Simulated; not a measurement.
**CaSe: response at fixed volumes**

Aim: for CaSe, find the volume at zero pressure and compute its response at set volumes.

Method: DFT LDA, scalar-relativistic, plane waves, PAW.

## Step 1: The structure to begin with

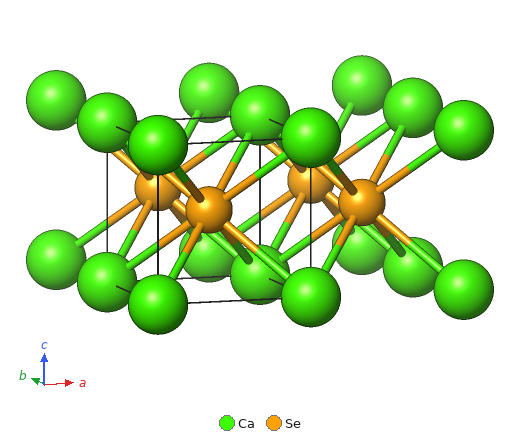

Start, viewed slightly off an axis; calcium green, selenium orange. 2×2×1 cells are drawn. Atoms on the faces are drawn again on the opposite ones.

Coordinates:

```cif
data_structure
_symmetry_space_group_name_H-M 'Pm-3m'
_symmetry_Int_Tables_number 221
_cell_length_a 3.6131
_cell_length_b 3.6131
_cell_length_c 3.6131
_cell_angle_alpha 90.000
_cell_angle_beta 90.000
_cell_angle_gamma 90.000
_cell_volume 47.17
loop_
_atom_site_label
_atom_site_type_symbol
_atom_site_symmetry_multiplicity
_atom_site_Wyckoff_symbol
_atom_site_fract_x
_atom_site_fract_y
_atom_site_fract_z
_atom_site_occupancy
Ca1 Ca 1 a 0.00000 0.00000 0.00000 1
Se1 Se 1 b 0.50000 0.50000 0.50000 1
```

This is a trial structure built by rule; it need not be a known or stable form of this composition.

The cell is the ideal cubic caesium chloride prototype; whether it is the stable structure of this composition wasn't checked.

## Step 2: Seeking zero pressure, try 1

File input.yaml:

```yaml
crystal:
  lattice:
    - [3.6130579846, 0.0, 0.0]
    - [0.0, 3.6130579846, 0.0]
    - [0.0, 0.0, 3.6130579846]
  atoms:
    - { symbol: Ca, position: [0.0, 0.0, 0.0] }
    - { symbol: Se, position: [0.5, 0.5, 0.5] }
basis:
  ecutwfc: 420
kpoints:
  mp_grid: { grid: [6, 6, 6] }
hamiltonian:
  xc: lda
scf:
  occupations: { method: gaussian, width: 0.05 }
output:
  forces: true
  stress: true
  eigenvalues: true
```

The run is started by

```sh
$ dft run input.yaml --threads 1 --pin off --max-ram 1228MiB --backend cpu --events-out ev --progress --plain --runs-dir out
```

Log:

```text
[... 31 lines left out ...]
SCF 1 converged in 6 iterations: F = -7159.412438 eV  dr2 = 7.46e-8
SCF converged after 6 iterations
Free energy (F): -7159.412438 eV
Harris-Foulkes:  -7159.412438 eV  (|F-HF|=7.06e-9)
Internal energy: -7159.412438 eV  (E = F + TS)
E sigma→0 (E₀):  -7159.412438 eV
Fermi energy:    9.495693 eV
--- Per-component energies (eV) ---
  E_band       = -485.843382
  E_kinetic    = 398.474577
  E_local      = -3020.924129  (includes V_loc(G=0)·N_el)
  E_nonlocal   = -523.043069
  E_hartree    = 1390.946980
  E_xc         = -240.495503
  E_vxc        = -270.699015  (∫ρ·V_xc dr)
  E_paw        = -2642.694521  (= ΣΔE_a)
  E_vpaw       = 148.453987  (= ΣTr[D̂ρ^β])
  E_aug_tail   = -0.000583  (compensation charges beyond the density's cutoff)
  E_ewald      = -2524.176716
  E_core_change = 2.500528  (= ΣΔE_core)
  E_smearing   = -0.000000  (= −TS)
  E_closure    = -0.000000  (closes the sum)
  Σ components = -7159.412438   (vs F -7159.412438, Δ=0.00e0)
--- Forces (eV/Å), atoms counted from 1 ---
  atom   1  Ca    -0.00000000    -0.00000000    -0.00000000
  atom   2  Se    -0.00000000     0.00000000     0.00000000
  max |Σ_I F_I| component: 2.43e-30 eV/Å
--- Stress (GPa, compression-positive) ---
       -2.988313       0.000000      -0.000000
        0.000000      -2.988313       0.000000
        0.000000       0.000000      -2.988313
  P = ⅓ Tr σ = -2.9883 GPa (-29.883 kbar)
--- Band table (eV; the first three rows and the last of 20) ---
  k-point 0: bands = ["-37.8221", "-37.8221", "-37.8221", "-37.8201", "-37.8201", "-31.6865", "-12.8620", "-12.8620", "-12.8620", "-3.9763", "8.3225", "8.3225", "8.3225", "10.1054", "10.1054", "11.1468", "13.5190"]
  k-point 1: bands = ["-37.8222", "-37.8222", "-37.8221", "-37.8201", "-37.8198", "-31.6828", "-12.9149", "-12.8571", "-12.8571", "-3.8044", "6.6758", "8.2716", "8.2716", "10.2923", "10.9006", "12.5131", "13.5799"]
  k-point 2: bands = ["-37.8224", "-37.8224", "-37.8221", "-37.8201", "-37.8192", "-31.6754", "-13.0185", "-12.8472", "-12.8472", "-3.4216", "4.8721", "8.1644", "8.1644", "10.7451", "12.2893", "13.7074", "14.0097"]
  k-point 19: bands = ["-37.8227", "-37.8227", "-37.8227", "-37.8183", "-37.8183", "-31.6441", "-12.9922", "-12.9922", "-12.9922", "-2.3222", "5.3994", "5.3994", "5.3994", "12.9747", "12.9747", "12.9747", "14.5995"]
```

It took 0.69 s on 1 thread of Intel Xeon 6975P-C (Granite Rapids), shared host; peak memory 0.35 GiB.

## Step 3: Coarse point 2 of the search for the rest volume

Changes to input.yaml since step 2:

```diff
@@ -2,5 +2,5 @@
   lattice:
-    - [3.6130579846, 0.0, 0.0]
-    - [0.0, 3.6130579846, 0.0]
-    - [0.0, 0.0, 3.6130579846]
+    - [3.5828140032, 0.0, 0.0]
+    - [0.0, 3.5828140032, 0.0]
+    - [0.0, 0.0, 3.5828140032]
   atoms:
```

The run is started by

```sh
$ dft run input.yaml --threads 1 --pin off --max-ram 1228MiB --backend cpu --events-out ev --progress --plain --runs-dir out
```

Log:

```text
[... 31 lines left out ...]
SCF 1 converged in 6 iterations: F = -7159.429761 eV  dr2 = 4.71e-8
SCF converged after 6 iterations
Free energy (F): -7159.429761 eV
Harris-Foulkes:  -7159.429761 eV  (|F-HF|=4.76e-9)
Internal energy: -7159.429761 eV  (E = F + TS)
E sigma→0 (E₀):  -7159.429761 eV
Fermi energy:    9.824406 eV
--- Per-component energies (eV) ---
  E_band       = -477.538151
  E_kinetic    = 399.268225
  E_local      = -2987.160686  (includes V_loc(G=0)·N_el)
  E_nonlocal   = -523.061551
  E_hartree    = 1378.004639
  E_xc         = -240.848433
  E_vxc        = -271.157360  (∫ρ·V_xc dr)
  E_paw        = -2642.647560  (= ΣΔE_a)
  E_vpaw       = 148.567050  (= ΣTr[D̂ρ^β])
  E_aug_tail   = -0.000610  (compensation charges beyond the density's cutoff)
  E_ewald      = -2545.484312
  E_core_change = 2.500528  (= ΣΔE_core)
  E_smearing   = -0.000000  (= −TS)
  E_closure    = 0.000000  (closes the sum)
  Σ components = -7159.429761   (vs F -7159.429761, Δ=0.00e0)
--- Forces (eV/Å), atoms counted from 1 ---
  atom   1  Ca    -0.00000000     0.00000000    -0.00000000
  atom   2  Se     0.00000000    -0.00000000    -0.00000000
  max |Σ_I F_I| component: 1.84e-30 eV/Å
--- Stress (GPa, compression-positive) ---
       -1.708185       0.000000      -0.000000
        0.000000      -1.708185       0.000000
        0.000000       0.000000      -1.708185
  P = ⅓ Tr σ = -1.7082 GPa (-17.082 kbar)
--- Band table (eV; the first three rows and the last of 20) ---
  k-point 0: bands = ["-37.5141", "-37.5141", "-37.5141", "-37.5120", "-37.5120", "-31.2988", "-12.4742", "-12.4742", "-12.4742", "-3.7579", "8.6493", "8.6493", "8.6493", "10.3822", "10.3822", "11.6499", "13.9103"]
  k-point 1: bands = ["-37.5142", "-37.5142", "-37.5141", "-37.5120", "-37.5117", "-31.2946", "-12.5329", "-12.4688", "-12.4688", "-3.5756", "6.9610", "8.5922", "8.5922", "10.5752", "11.2416", "13.0042", "13.9738"]
  k-point 2: bands = ["-37.5143", "-37.5143", "-37.5141", "-37.5120", "-37.5110", "-31.2863", "-12.6475", "-12.4579", "-12.4579", "-3.1683", "5.1088", "8.4726", "8.4726", "11.0444", "12.6865", "14.1069", "14.4985"]
  k-point 19: bands = ["-37.5147", "-37.5147", "-37.5147", "-37.5099", "-37.5099", "-31.2512", "-12.6161", "-12.6161", "-12.6161", "-2.0129", "5.6163", "5.6163", "5.6163", "13.3558", "13.3558", "13.3558", "15.0339"]
```

It took 0.62 s on 1 thread of Intel Xeon 6975P-C (Granite Rapids), shared host; peak memory 0.34 GiB.

## Step 4: Seeking zero pressure, try 3

Changes to input.yaml since step 3:

```diff
@@ -2,5 +2,5 @@
   lattice:
-    - [3.5828140032, 0.0, 0.0]
-    - [0.0, 3.5828140032, 0.0]
-    - [0.0, 0.0, 3.5828140032]
+    - [3.5474827524, 0.0, 0.0]
+    - [0.0, 3.5474827524, 0.0]
+    - [0.0, 0.0, 3.5474827524]
   atoms:
```

The run is started by

```sh
$ dft run input.yaml --threads 1 --pin off --max-ram 1228MiB --backend cpu --events-out ev --progress --plain --runs-dir out
```

Log:

```text
[... 31 lines left out ...]
SCF 1 converged in 6 iterations: F = -7159.437169 eV  dr2 = 5.88e-9
SCF converged after 6 iterations
Free energy (F): -7159.437169 eV
Harris-Foulkes:  -7159.437169 eV  (|F-HF|=6.57e-10)
Internal energy: -7159.437169 eV  (E = F + TS)
E sigma→0 (E₀):  -7159.437169 eV
Fermi energy:    10.222089 eV
--- Per-component energies (eV) ---
  E_band       = -467.509664
  E_kinetic    = 400.244293
  E_local      = -2947.121000  (includes V_loc(G=0)·N_el)
  E_nonlocal   = -523.081172
  E_hartree    = 1362.725272
  E_xc         = -241.276453
  E_vxc        = -271.713065  (∫ρ·V_xc dr)
  E_paw        = -2642.591885  (= ΣΔE_a)
  E_vpaw       = 148.708423  (= ΣTr[D̂ρ^β])
  E_aug_tail   = -0.000621  (compensation charges beyond the density's cutoff)
  E_ewald      = -2570.836132
  E_core_change = 2.500528  (= ΣΔE_core)
  E_smearing   = -0.000000  (= −TS)
  E_closure    = -0.000000  (closes the sum)
  Σ components = -7159.437169   (vs F -7159.437169, Δ=0.00e0)
--- Forces (eV/Å), atoms counted from 1 ---
  atom   1  Ca    -0.00000000    -0.00000000    -0.00000000
  atom   2  Se     0.00000000    -0.00000000     0.00000000
  max |Σ_I F_I| component: 8.74e-30 eV/Å
--- Stress (GPa, compression-positive) ---
       -0.009683       0.000000       0.000000
        0.000000      -0.009683       0.000000
        0.000000       0.000000      -0.009683
  P = ⅓ Tr σ = -0.0097 GPa (-0.097 kbar)
--- Band table (eV; the first three rows and the last of 20) ---
  k-point 0: bands = ["-37.1410", "-37.1410", "-37.1410", "-37.1388", "-37.1388", "-30.8336", "-12.0086", "-12.0086", "-12.0086", "-3.4941", "9.0465", "9.0465", "9.0465", "10.7146", "10.7146", "12.2638", "14.3810"]
  k-point 1: bands = ["-37.1410", "-37.1410", "-37.1409", "-37.1388", "-37.1384", "-30.8288", "-12.0749", "-12.0024", "-12.0024", "-3.2988", "7.3068", "8.9812", "8.9812", "10.9147", "11.6493", "13.6065", "14.4476"]
  k-point 2: bands = ["-37.1412", "-37.1412", "-37.1409", "-37.1388", "-37.1376", "-30.8193", "-12.2039", "-11.9901", "-11.9901", "-2.8608", "5.3967", "8.8457", "8.8457", "11.4037", "13.1639", "14.5875", "15.0478"]
  k-point 19: bands = ["-37.1417", "-37.1417", "-37.1417", "-37.1364", "-37.1364", "-30.7791", "-12.1654", "-12.1654", "-12.1654", "-1.6377", "5.8786", "5.8786", "5.8786", "13.8181", "13.8181", "13.8181", "15.5570"]
```

Run time: 0.59 s. Hardware: 1 thread of Intel Xeon 6975P-C (Granite Rapids), shared host; peak memory 0.34 GiB.

Symmetry fixes shape and atoms, so only the volume is sought, on a coarse mesh:

| try | volume (Å³/atom) | pressure (GPa) |
| --- | --- | --- |
| 1 | 23.583 | -2.99 |
| 2 | 22.995 | -1.71 |
| 3 | 22.322 | -0.01 |

## Step 5: Single point at 0.940 V0

File input.yaml:

```yaml
crystal:
  lattice:
    - [3.4751, 0.0, 0.0]
    - [0.0, 3.4751, 0.0]
    - [0.0, 0.0, 3.4751]
  atoms:
    - { symbol: Ca, position: [0.0, 0.0, 0.0] }
    - { symbol: Se, position: [0.5, 0.5, 0.5] }
basis:
  ecutwfc: 420
kpoints:
  mp_grid: { grid: [10, 10, 10] }
hamiltonian:
  xc: lda
scf:
  occupations: { method: gaussian, width: 0.02 }
output:
  forces: true
  stress: true
  eigenvalues: true
```

The run is started by

```sh
$ dft run input.yaml --threads 1 --pin off --max-ram 1228MiB --backend cpu --events-out ev --progress --plain --runs-dir out
```

Log:

```text
Warning: RAYON_NUM_THREADS=1 ignored (pool sized by the plan → 1); use --threads N
Engine: dft, x86_64-unknown-linux-gnu
Pseudopotentials: kind: paw
Pseudopotential: Ca, paw, valence charge 10, recommended cutoff 420 eV (normal), Ca.paw
Pseudopotential: Se, paw, valence charge 16, recommended cutoff 420 eV (normal), Se.paw
Functional definition: SPW92
  exchange = slater_x
  correlation = pw_c
Crystal: 2 atoms, lattice volume = 41.966 Å³
Basis set: ecut = 420 eV, 799 PW (Γ)
Bands: 17, of which v1, the nominal top of the filled ones, is band 13 counted from 1 (12 counted from 0)
Symmetry: 48 space group operations
Space group: Pm-3m (ITA 221), of the structure as read, at distance tolerance 3.5e-5 Å
k-points: 56 of 1000
Non-local potential: Ca, projectors of the file, l = 0: 3, l = 1: 2, l = 2: 2
Non-local potential: Se, projectors of the file, l = 0: 2, l = 1: 2, l = 2: 3, l = 3: 1
PAW form: soft (Blöchl's): semilocal exchange-correlation on the pseudo side does not see the compensation charge
PAW frozen core: Ca, regenerated for the run's functional, and the local potential with it (the file was generated under x = pbe(κ = 0.804, μ = 0.2195149727645171), c = pbe(β = 0.06672455060314922))
PAW frozen core: Se, regenerated for the run's functional, and the local potential with it (the file was generated under x = pbe(κ = 0.804, μ = 0.2195149727645171), c = pbe(β = 0.06672455060314922))
PAW one-centre angular grid: Ca, 110 points (default); XC on 64 Gauss nodes
PAW one-centre angular grid: Se, 590 points (default); XC on 64 Gauss nodes
Initial density: superposition of atomic densities (neutral atoms: chi_scale 0, normalization atom), corrected by the library's trained network
Initial wavefunctions: pseudopotential atomic-orbital guess
Functional: x = slater, c = lda
SCF iter   1: F=—  HF=-7159.418060 eV  |F-HF|=—  |Δ(HF+E_count)|=         —  Δρ=5.46e-3  dr2=6.57e-3  ethr=1.77e-3  ⟨swp⟩=6.6  Hψ=5380  notcnv=0
preconditioner: auto → none  [insulator: Δε(μ)=0.396 eV  Ē_g=8.778 eV  σ=0.020 eV  W_gap=1.00  n_scr=6 (ndim 8)  ℏωp=16.2 eV  f_vac=0.000  D(μ)=0.00/eV (n_scr^D=0)  ε∞_Penn≈4.4]
SCF iter   2: F=—  HF=-7159.416730 eV  |F-HF|=—  |Δ(HF+E_count)|=   1.33e-3  Δρ=2.41e-3  dr2=1.56e-3  ethr=2.53e-5  ⟨swp⟩=2.3  Hψ=2022  notcnv=0
SCF iter   3: F=—  HF=-7159.416503 eV  |F-HF|=—  |Δ(HF+E_count)|=   2.27e-4  Δρ=1.19e-3  dr2=2.73e-4  ethr=6.01e-6  ⟨swp⟩=2.0  Hψ=1378  notcnv=0
SCF iter   4: F=—  HF=-7159.416454 eV  |F-HF|=—  |Δ(HF+E_count)|=   4.95e-5  Δρ=1.92e-4  dr2=4.90e-6  ethr=1.05e-6  ⟨swp⟩=2.4  Hψ=1393  notcnv=0
SCF iter   5: F=—  HF=-7159.416453 eV  |F-HF|=—  |Δ(HF+E_count)|=   2.72e-7  Δρ=1.83e-5  dr2=7.51e-8  ethr=1.89e-8  ⟨swp⟩=2.1  Hψ=1526  notcnv=0
SCF iter   6: F=-7159.416453 eV  HF=-7159.416453 eV  |F-HF|=7.80e-10  |Δ(HF+E_count)|=   1.12e-8  Δρ=4.03e-6  dr2=3.71e-9  ethr=2.89e-10  ⟨swp⟩=2.2  Hψ=3041  notcnv=0
SCF 1 converged in 6 iterations: F = -7159.416453 eV  dr2 = 3.71e-9
SCF converged after 6 iterations
Free energy (F): -7159.416453 eV
Harris-Foulkes:  -7159.416453 eV  (|F-HF|=7.80e-10)
Internal energy: -7159.416453 eV  (E = F + TS)
E sigma→0 (E₀):  -7159.416453 eV
Fermi energy:    11.081627 eV
--- Per-component energies (eV) ---
  E_band       = -446.044519
  E_kinetic    = 402.358089
  E_local      = -2862.841534  (includes V_loc(G=0)·N_el)
  E_nonlocal   = -523.100659
  E_hartree    = 1330.722212
  E_xc         = -242.194690
  E_vxc        = -272.903863  (∫ρ·V_xc dr)
  E_paw        = -2642.475785  (= ΣΔE_a)
  E_vpaw       = 148.997924  (= ΣTr[D̂ρ^β])
  E_aug_tail   = -0.000614  (compensation charges beyond the density's cutoff)
  E_ewald      = -2624.384000
  E_core_change = 2.500528  (= ΣΔE_core)
  E_smearing   = -0.000000  (= −TS)
  E_closure    = 0.000000  (closes the sum)
  Σ components = -7159.416453   (vs F -7159.416453, Δ=0.00e0)
--- Forces (eV/Å), atoms counted from 1 ---
  atom   1  Ca    -0.00000000     0.00000000     0.00000000
  atom   2  Se     0.00000000    -0.00000000    -0.00000000
  max |Σ_I F_I| component: 5.13e-30 eV/Å
--- Stress (GPa, compression-positive) ---
        4.146960       0.000000       0.000000
        0.000000       4.146960       0.000000
        0.000000       0.000000       4.146960
  P = ⅓ Tr σ = 4.1470 GPa (41.470 kbar)
--- Band table (eV; the first three rows and the last of 56) ---
  k-point 0: bands = ["-36.3506", "-36.3506", "-36.3506", "-36.3483", "-36.3483", "-29.8317", "-11.0043", "-11.0043", "-11.0043", "-2.9318", "9.9069", "9.9069", "9.9069", "11.4296", "11.4296", "13.6132", "15.3971"]
  k-point 1: bands = ["-36.3506", "-36.3506", "-36.3506", "-36.3483", "-36.3481", "-29.8293", "-11.0372", "-11.0013", "-11.0013", "-2.8475", "8.9921", "9.8749", "9.8749", "11.5090", "11.9922", "14.1844", "15.4249"]
  k-point 2: bands = ["-36.3508", "-36.3508", "-36.3506", "-36.3483", "-36.3475", "-29.8230", "-11.1217", "-10.9934", "-10.9934", "-2.6162", "7.5931", "9.7898", "9.7898", "11.7346", "12.8105", "15.3189", "15.4994"]
  k-point 55: bands = ["-36.3516", "-36.3516", "-36.3516", "-36.3450", "-36.3450", "-29.7599", "-11.1965", "-11.1965", "-11.1965", "-0.8313", "6.4425", "6.4425", "6.4425", "14.8272", "14.8272", "14.8272", "16.6895"]
```

It took 1.1 s on 1 thread of Intel Xeon 6975P-C (Granite Rapids), shared host; peak memory 0.37 GiB.

[end of part 1 of 2]
